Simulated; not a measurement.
# Layer-resolved density of states of 1T-SbSI monolayer

The density of states of 1T-SbSI monolayer, projected onto the atoms of each layer (PBE-D3(BJ), 12 × 12 k-points in the plane). Symbols along the top name the layers, the dashed line is the valence edge. The brightest or darkest 1 % of values share one colour.

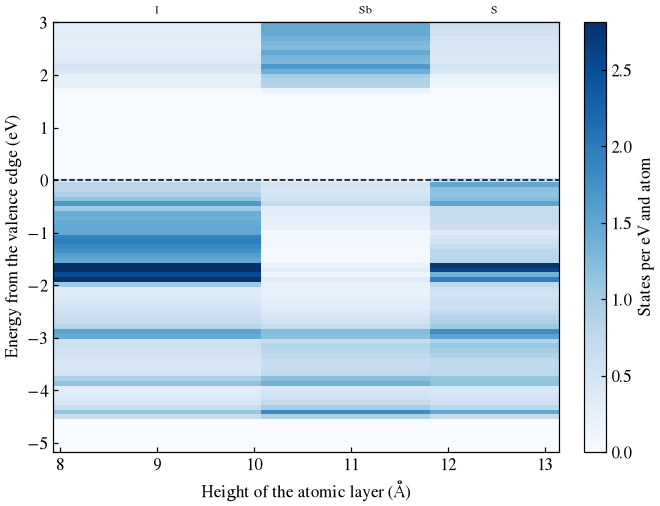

On this mesh of k-points the gap is 1.64 eV, and no layer has states in it. In the top 1 eV of the valence band the I layer at 9.0 Å has the most states per atom (1.16 per eV), in the lowest 1 eV of the conduction band the Sb layer at 11.1 Å (1.05). Only some of the empty bands were computed, so the map stops below the last of them and may lack states near its top. Spin–orbit coupling is left out. The sheet is a model: the run doesn't tell whether it can be made.

Measured cost: 13 s on 4 threads of Arm Neoverse V1, shared host (SCF, bands and DOS, PBE-D3(BJ), SbSI, 3 atoms, k-mesh 12×12×1, cutoff 420 eV).
